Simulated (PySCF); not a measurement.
**C₆H₁₄FNSi: density, localisation and related maps**

```xyz
23

C     3.5458    0.3760    0.1237
C     2.7873   -0.6868   -0.0654
C     1.8594   -1.2544    0.9582
C     0.4077   -1.2144    0.4893
F     0.2497   -2.1363   -0.5471
Si   -0.1286    0.5229   -0.1202
N    -1.8404    0.5952   -0.0108
C    -2.7048   -0.4865   -0.4280
C    -2.5089    1.8714   -0.0786
H     3.5503    0.9066    1.0619
H     4.1994    0.7564   -0.6424
H     2.7964   -1.2093   -1.0124
H     1.9291   -0.6897    1.8886
H     2.1361   -2.2951    1.1577
H    -0.2365   -1.5877    1.2941
H     0.4635    0.7175   -1.4534
H     0.3618    1.5298    0.8237
H    -2.1726   -1.4313   -0.3876
H    -3.5731   -0.5400    0.2348
H    -3.0659   -0.3375   -1.4517
H    -2.8162    2.1131   -1.1023
H    -1.8421    2.6525    0.2731
H    -3.4023    1.8545    0.5506
```

Geometry: GFN2-xTB.

The calculation used PySCF, PBE0/pcSseg-1, SCF density, gas phase, non-relativistic.

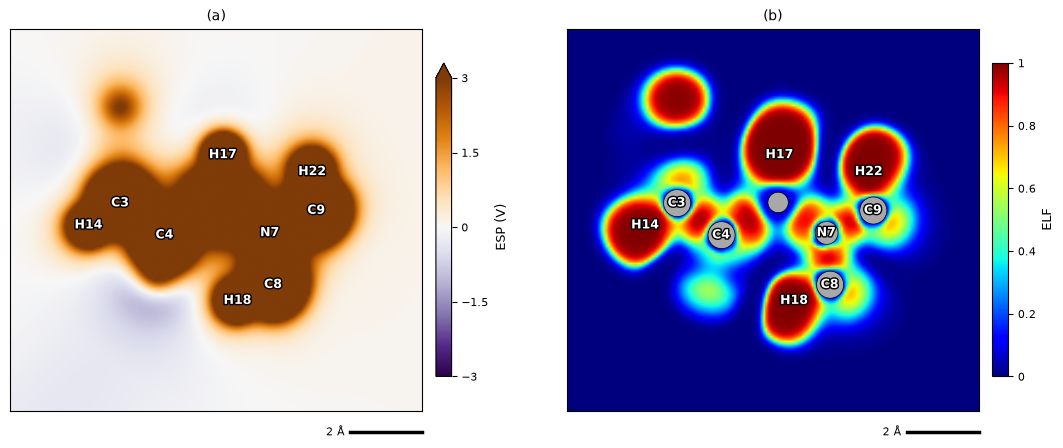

Figure 1. (a) electrostatic potential; (b) ELF on the plane of atoms C8, N7 and C9. Grey discs cover the atomic cores in the ELF map.

Q: What does the map show?

A: The plane passes through C, N and H nuclei. C–N (1.44 Å): the ELF peaks at about 0.95 between the atoms: localised, covalent bonding. C–H (1.10 Å): the ELF climbs to about 1 towards the hydrogen, as it does in any bond to H: a covalent bond by its length. In this plane, outside the dense part of the molecule, the potential is most negative (−1.0 V) near F5, which lies off the plane.

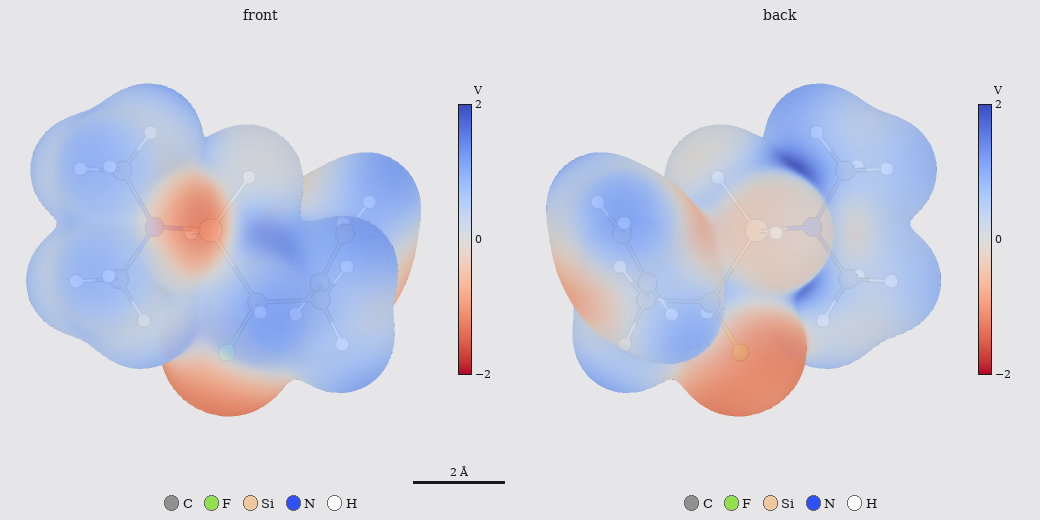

Figure 2. The electrostatic potential painted on the density surface at 0.004 e/bohr³, seen from the front and from behind; the colour scale runs from red (negative) to blue (positive).

Q: Which sites attract a positive test charge, and which a negative one?

A: A positive charge is drawn to the negative regions and a negative charge to the positive ones. The most negative region (about −1.2 V) lies over F5 and N7, the most positive (about +1.6 V) over Si6.

The PBE0/pcSseg-1 NMR shielding run behind this (23 atoms in its input) took 66 s of wall time on one thread of Arm Neoverse V1, with a peak memory of 1 GiB. The host was shared with other jobs.
